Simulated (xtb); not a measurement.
**Run report: SiH₃O₃, geometry relaxation (part 3 of 3)**

The same run, continued: SiH₃O₃, multiplicity 2; GFN2-xTB (xtb 6.7.1). The atoms were displaced at random from an optimised geometry.

Geometry of the input (Å):
```
O  -1.0812  1.1210  0.1017
Si -0.2263  -0.4797  0.0357
O  0.5650  -0.8304  1.3121
O  0.8549  -0.2836  -1.2199
H  -1.8507  1.1200  0.6369
H  1.4715  -0.7512  1.3892
H  0.5052  0.1351  -2.0397
```

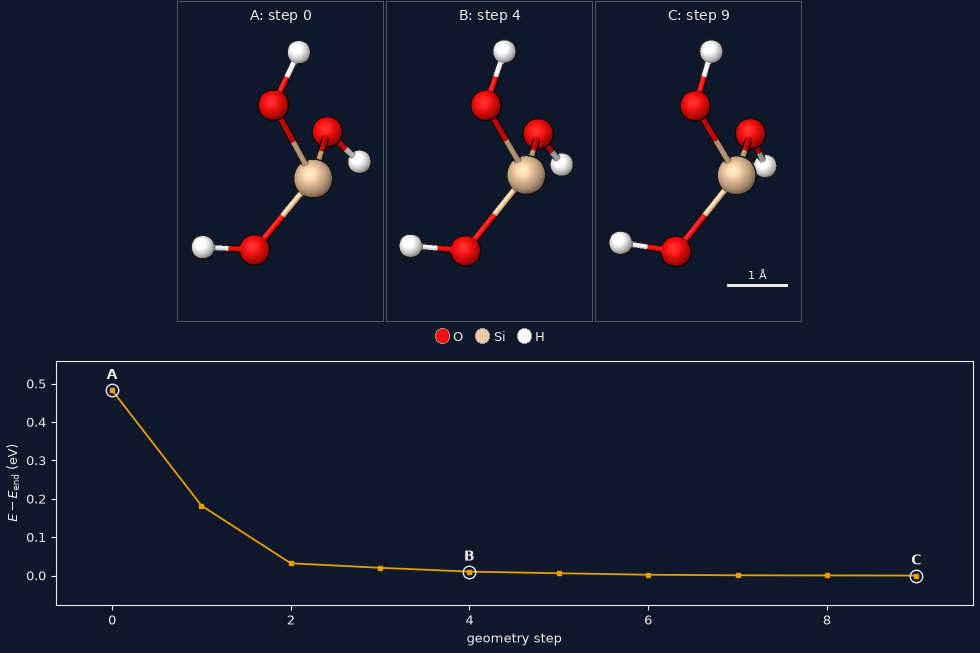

Fig. 1: Frames of the relaxation (ball-and-stick view, seen at a tilt) above the curves, on which the letters mark them (steps are counted from 0).

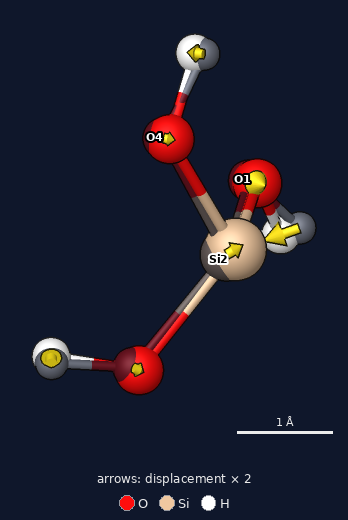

Fig. 2: Start (faint) and end (solid) with the displacements as yellow arrows, magnified 2 times (ball-and-stick view, seen at a tilt). The two geometries are laid on each other by the best rigid fit. The largest move after the best rigid fit is that of H5, 0.21 Å. Largest moves by element: H 0.21 Å, O 0.18 Å, Si 0.11 Å. Among the contacts that change: O1–Si2 1.816 → 1.647 Å, Si2–O3 1.542 → 1.626 Å, O3–H6 0.913 → 0.959 Å, Si2–O4 1.668 → 1.633 Å. Among the angles that change: Si2–O1–H5 114.0° → 119.7°, Si2–O3–H6 124.0° → 118.5°, Si2–O4–H7 116.5° → 118.8°. After 9 geometry steps the energy has fallen by 0.483 eV. (Atoms are counted from 1 in the order of the input.)

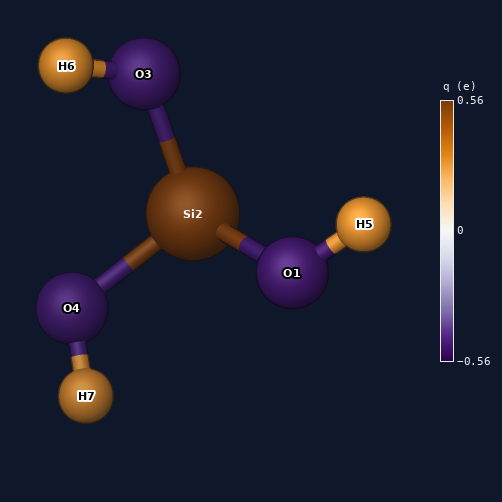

Fig. 3: Mulliken charges, as the colour of each atom (ball-and-stick view, seen at a tilt; atoms are numbered from 1 in the order of the input). By element: O −0.48, Si +0.54 and H +0.30 e.

**Results in brief**

| quantity | value |
| --- | --- |
| outcome | converged |
| electrons treated | 25 |
| total energy | −15.522858 hartree |
| dispersion energy | −0.002998 hartree |
| basis functions | 25 |
| dipole moment | 1.31 D |
| peak memory | 0.075 GiB |

**Notes**

Settings noted for this run: method = gfn2-xtb; task = optimise; opt_level = lax; x = {}; partner = base.

Time and hardware: the xtb run behind this (7 atoms in its input) needed 0.03 s on one thread of AMD EPYC 9R45 (Zen 5). Launch command: `xtb mol.coord --gfn2 --opt lax > run.log`. The host was shared with other jobs.
